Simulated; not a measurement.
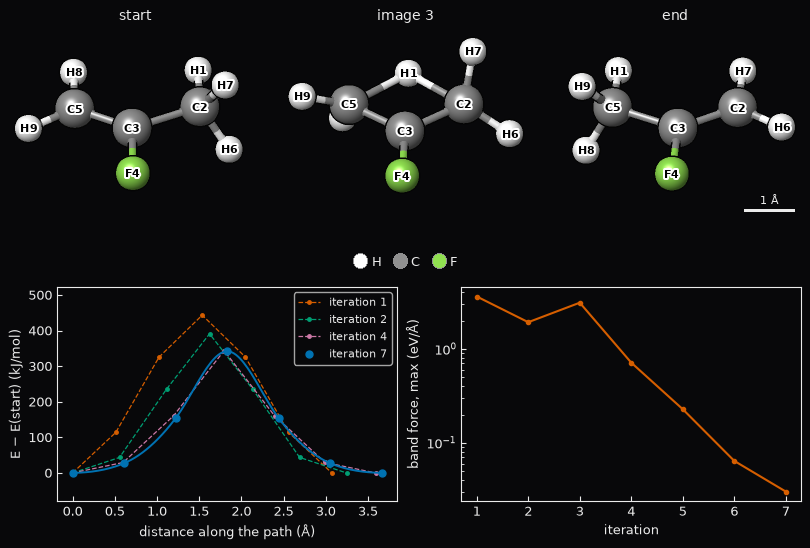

NEB run on C$_{3}$H$_{5}$F. Images are numbered from 0 (start) to 6 (end). The plot follows the band through its iterations. Style: ball-and-stick. Shown from a free direction.

The calculation used RKS CAM-B3LYP-D4/def2-SVP.

Input
```yaml
crystal:
  periodic: [false, false, false]
  atoms:
    - {symbol: H, position_ang: [0.376460, -1.403954, -0.787691]}
    - {symbol: C, position_ang: [0.716167, -0.369537, -0.808534]}
    - {symbol: C, position_ang: [-0.036278, 0.448159, 0.169782]}
    - {symbol: F, position_ang: [0.366143, 1.733983, 0.163090]}
    - {symbol: C, position_ang: [-0.997965, 0.074075, 0.994601]}
    - {symbol: H, position_ang: [1.785740, -0.340981, -0.583296]}
    - {symbol: H, position_ang: [0.582769, 0.029167, -1.817873]}
    - {symbol: H, position_ang: [-1.327633, -0.954816, 1.006503]}
    - {symbol: H, position_ang: [-1.465503, 0.783902, 1.663418]}
basis:
  gaussian: {orbitals: def2-SVP}
hamiltonian: {xc: {name: CAM-B3LYP}, dispersion: d4}
neb:
  images: 5
  climbing: true
  max_iterations: 40
  initial_path: idpp
  final_atoms:
    - {symbol: H, position_ang: [-1.339852, -0.963286, -0.098277]}
    - {symbol: C, position_ang: [1.022812, -0.012771, -0.971534]}
    - {symbol: C, position_ang: [0.346136, 0.313093, 0.115144]}
    - {symbol: F, position_ang: [0.845909, 1.244099, 0.950998]}
    - {symbol: C, position_ang: [-0.953367, -0.213466, 0.590401]}
    - {symbol: H, position_ang: [1.970423, 0.456330, -1.199054]}
    - {symbol: H, position_ang: [0.629732, -0.758315, -1.647615]}
    - {symbol: H, position_ang: [-0.840702, -0.663297, 1.580577]}
    - {symbol: H, position_ang: [-1.681190, 0.597610, 0.679363]}
```

Run as
```bash
dft run in.yaml --threads 2 --pin off --events-out ev --progress --plain --max-ram 4352MiB
```

**How did the profile develop, and is the result final?**

The run is converged, with reservations. The band converged in 7 iterations. The largest component of the band force went from 3.6 to 0.03 eV/Å. The climbing image converged on the top of the path. Its curvatures weren't checked. The largest force component is 0.45 eV/Å at the start and 0.39 eV/Å at the end; unless such forces sit on atoms held in place, that end is no minimum, and the barrier measured from it can be far off. The first iteration put the highest image at 443.3 kJ/mol. The barrier is about 341.8 kJ/mol in both directions, with image 3 at the top; the ends have the same energy.

Cost: 76 s on 2 threads of Intel Xeon Platinum 8488C (shared host).
